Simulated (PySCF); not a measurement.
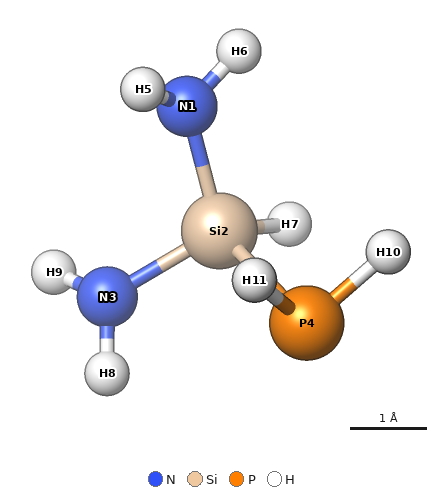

The structure (ball-and-stick view, seen at a tilt; atoms are numbered from 1 in the order of the input). Bond lengths as drawn: H–N 1.01 Å, H–P 1.43 Å, H–Si 1.50 Å, N–Si 1.72 to 1.73 Å and P–Si 2.28 Å.

**NMR shielding calculation, with input and output: SiPN2H7**

System: SiPN2H7, SMILES N[SiH](N)P.
Method: GIAO WP04/pcSseg-2 NMR shielding, non-relativistic, gas phase (PySCF 2.14.0).

The geometry comes from this level: PBE0-D3(BJ)/def2-SVP. Figures and captions count atoms from 1; the log counts them from 0 in places.

Input
```
{"job": {"kind": "nmr", "xc": "WP04", "basis": "pcSseg-2", "pop": false}, "charge": 0, "multiplicity": 1}
N     -0.076483     1.299297     0.970510
Si    -0.338697     0.171795    -0.310521
N     -1.303389    -1.099681     0.341906
P      1.411491    -0.937462    -1.254171
H      0.357708     0.989030     1.833029
H      0.195680     2.248535     0.741139
H     -0.900943     1.011459    -1.420346
H     -1.356702    -1.991670    -0.136027
H     -2.171148    -0.878167     0.818065
H      2.101375     0.265777    -1.595112
H      2.109170    -1.103672    -0.018048
```

The first line tells a small driver script what to run in PySCF; the rest is the geometry in Å.

Run on 1 CPU thread, shared host.

Command:
```bash
OMP_NUM_THREADS=1 python <driver script> task.json out
```

Log
```
coarse grid: 9712 points
cycle   1  E = -753.9607361042  dE =  1.647e-01  |g| = 9.429e-01  |ddm| = 2.322e+00
cycle   2  E = -753.6490386851  dE =  3.117e-01  |g| = 1.468e+00  |ddm| = 1.459e+00
cycle   3  E = -754.1354186659  dE = -4.864e-01  |g| = 1.315e-01  |ddm| = 1.070e+00
cycle   4  E = -754.1395686757  dE = -4.150e-03  |g| = 4.512e-02  |ddm| = 1.799e-01
cycle   5  E = -754.1400660633  dE = -4.974e-04  |g| = 9.141e-03  |ddm| = 5.547e-02
cycle   6  E = -754.1400837017  dE = -1.764e-05  |g| = 3.715e-03  |ddm| = 1.163e-02
cycle   7  E = -754.1400866920  dE = -2.990e-06  |g| = 1.183e-03  |ddm| = 3.016e-03
final grid: 83440 points
cycle   8  E = -754.1523715459  dE = -6.139e-05  |g| = 8.316e-03  |ddm| = 2.876e-02
cycle   9  E = -754.1523478232  dE =  2.372e-05  |g| = 1.341e-02  |ddm| = 1.151e-02
cycle  10  E = -754.1523854418  dE = -3.762e-05  |g| = 5.771e-04  |ddm| = 7.512e-03
cycle  11  E = -754.1523854895  dE = -4.762e-08  |g| = 2.303e-04  |ddm| = 6.800e-04
cycle  12  E = -754.1523855014  dE = -1.191e-08  |g| = 8.562e-05  |ddm| = 2.780e-04
cycle  13  E = -754.1523855028  dE = -1.458e-09  |g| = 2.729e-05  |ddm| = 6.624e-05
cycle  14  E = -754.1523855030  dE = -1.626e-10  |g| = 3.785e-06  |ddm| = 2.101e-05
```

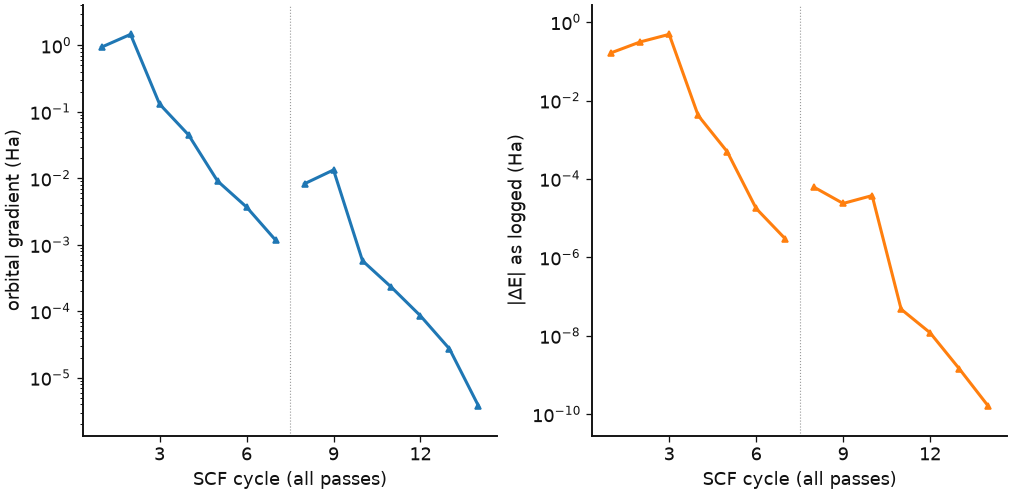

Convergence of the self-consistent field: orbital gradient and size of the energy change against the SCF cycle. The dotted line marks the change from a coarse to the final integration grid. The first 7 cycles use a coarse grid, the final grid takes over at cycle 8, and the field converges after 14 cycles in all.

```
converged SCF energy = -754.1523855030

GIAO shielding tensors (ppm)
atom      isotropic    diamagn.    paramagn.     s11        s22        s33       span
  0 N      217.997     320.349    -102.353    193.707    223.242    237.042     43.335
  1 Si     350.209     879.573    -529.365    292.326    348.987    409.313    116.987
  2 N      225.415     317.841     -92.426    187.116    240.854    248.276     61.160
  3 P      497.732     970.228    -472.495    450.896    515.837    526.464     75.568
  4 H       31.008      32.705      -1.697     25.318     28.003     39.702     14.384
  5 H       30.956      32.142      -1.186     25.145     27.063     40.660     15.514
  6 H       26.824      30.514      -3.690     24.230     24.787     31.455      7.225
  7 H       31.039      31.580      -0.541     24.055     28.550     40.511     16.456
  8 H       30.916      31.031      -0.115     24.174     27.237     41.337     17.163
  9 H       30.420      31.069      -0.648     26.979     27.754     36.528      9.550
 10 H       30.234      31.602      -1.368     26.638     28.354     35.711      9.073
```

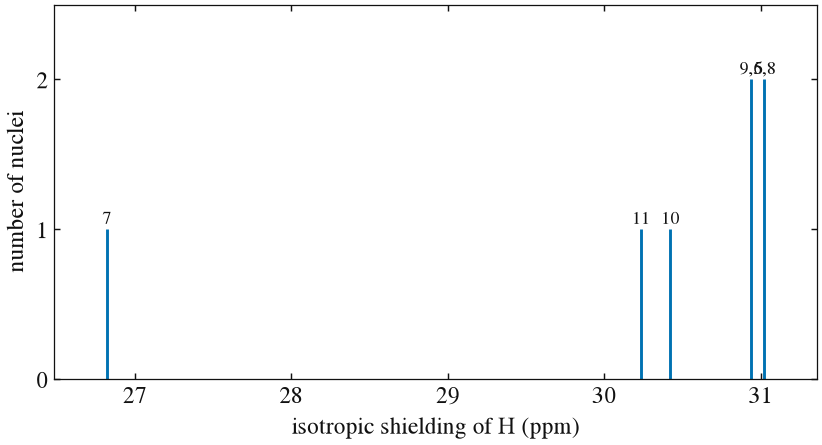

Isotropic shieldings of the hydrogen nuclei in this fixed geometry, labelled by atom number; shielding grows to the right, so chemical shift grows to the left. The least shielded is H7 (26.8 ppm), the most shielded H8 (31.0 ppm).

Key numbers

```csv
quantity,value
outcome,converged
total energy,−754.152386 hartree
HOMO,−7.81 eV
LUMO,−1.30 eV
dipole moment,1.21 D
"isotropic shielding, N",218.0 to 225.4 ppm
"isotropic shielding, Si",350.2 ppm
"isotropic shielding, P",497.7 ppm
"isotropic shielding, H",26.8 to 31.0 ppm
wall time,28 s
peak memory,1.1 GiB
```

Hardware: one thread of Arm Neoverse V1. The machine was shared with other jobs.
